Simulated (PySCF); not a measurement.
CH₁₂N₂OSi₄

Input file:

```
{"job": {"kind": "nmr", "xc": "PBE0", "basis": "pcSseg-1"}, "charge": 0, "multiplicity": 1}
O      0.835854    -0.423498    -1.161017
C      1.184877     0.030445    -0.066690
N      2.481345     0.313999     0.050496
Si     3.339636    -0.052160    -1.450473
Si    -0.085706     0.280951     1.311733
N     -1.541486    -0.190998     0.551313
Si    -3.042862    -0.053383     1.425713
Si    -1.560759    -0.895861    -1.087330
H      2.838724     0.689803     0.911702
H      4.705629     0.337831    -1.077904
H      2.828426     0.804368    -2.509460
H      3.262299    -1.483003    -1.703283
H      0.320396    -0.557954     2.450954
H     -0.047086     1.695822     1.709057
H     -2.737077     0.679955     2.656182
H     -4.007726     0.692338     0.620367
H     -3.546181    -1.386986     1.757895
H     -0.874929    -2.181935    -1.096302
H     -2.993172    -1.253456    -1.208043
H     -1.365349     0.145006    -2.087947
```

Run with:

```sh
OMP_NUM_THREADS=1 python probes_run.py task.json out
```

Geometry: GFN2-xTB.

These are results of PySCF, PBE0/pcSseg-1, SCF density, gas phase, non-relativistic, not measurements.

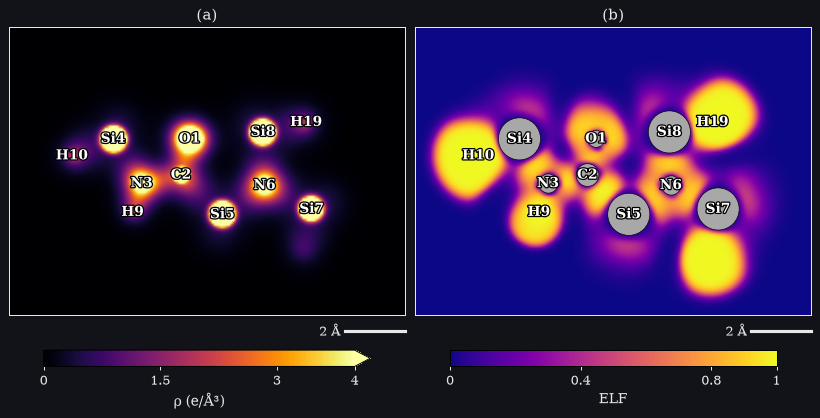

Figure 1. (a) total electron density; (b) electron localisation function on the plane of atoms C2, N3 and Si4. Grey discs cover the atomic cores in the ELF map.

### What does the map show?

The plane passes through O, C, N, Si and H nuclei.
C–O (1.24 Å): the density is about 3.1 e/Å³ at the midpoint; the ELF peaks at about 0.85 between the atoms (a short, strongly polar bond).
C–N (1.33 Å): ρ is about 2.5 e/Å³ halfway; the ELF peaks at about 0.90 between the atoms; localised, covalent bonding.
Si–N (1.71 Å): ρ at the midpoint is about 1.1 e/Å³; the ELF peaks at about 0.90 between the atoms (a polar covalent bond).
C–Si (1.89 Å): the density is about 0.96 e/Å³ at the midpoint; the ELF peaks at about 1 between the atoms; a shared electron pair.
N–H (1.01 Å): ρ is about 2.9 e/Å³ halfway; the ELF climbs to about 1 towards the hydrogen, as it does in any bond to H (a covalent bond by its length).
The ELF also peaks beside O1, away from the bonds: lone-pair regions.

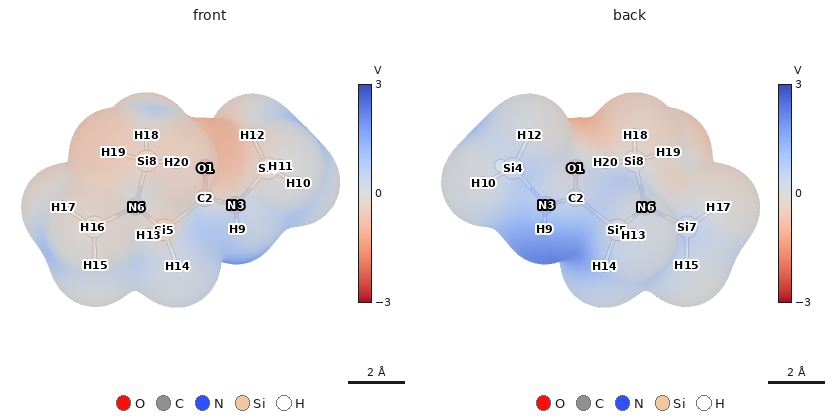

Figure 2. The molecular electrostatic potential painted on the density surface at 0.001 e/bohr³, seen from the front and from behind; red is negative and blue positive.

### Describe the electrostatic potential map.

The most negative region (about −1.0 V) lies over O1, the most positive (about +2.1 V) over H9. O1 is a likely acceptor of a hydrogen bond.

### What dipole moment does the calculation give?

Its dipole moment is 3.45 D.

Run time: the PBE0/pcSseg-1 NMR shielding run behind this (20 atoms in its input) took 69 s (wall time) on one thread of Arm Neoverse V1, with a peak memory of 1.1 GiB. The host was shared, so the time is rough.
